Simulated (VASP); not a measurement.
# Ta(100), layer by layer

A slab of 9 layers with Ta(100) faces, relaxed. Computed with PBEsol in VASP (a plane-wave cutoff of 320 eV and 9 × 9 × 1 k-points). The curves give the density of states an atom of a layer. Energies come in steps of 0.2 eV.

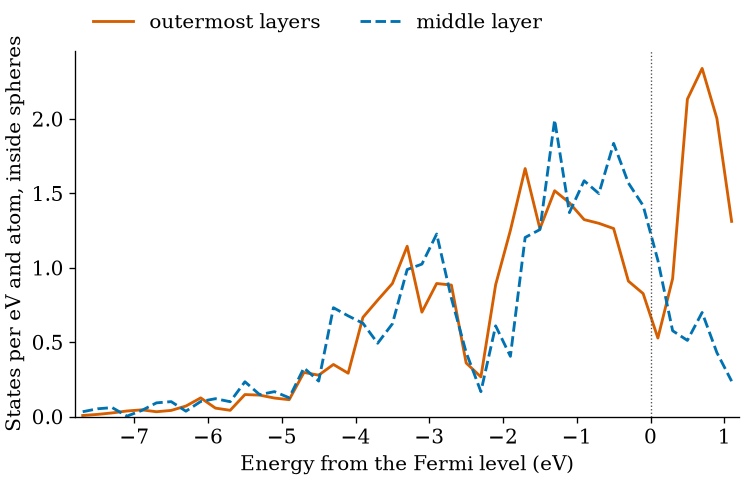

On average between 0 and 1 eV the outermost layers have 1.6 states per eV and atom, the middle layer 0.65. Spin–orbit coupling is left out.

Run time: 42 s on 4 MPI ranks of AMD EPYC 7R43 (Zen 3), shared host (VASP, SCF, PBEsol, Ta, 9 atoms, k-mesh 9×9×1, cutoff 320 eV).
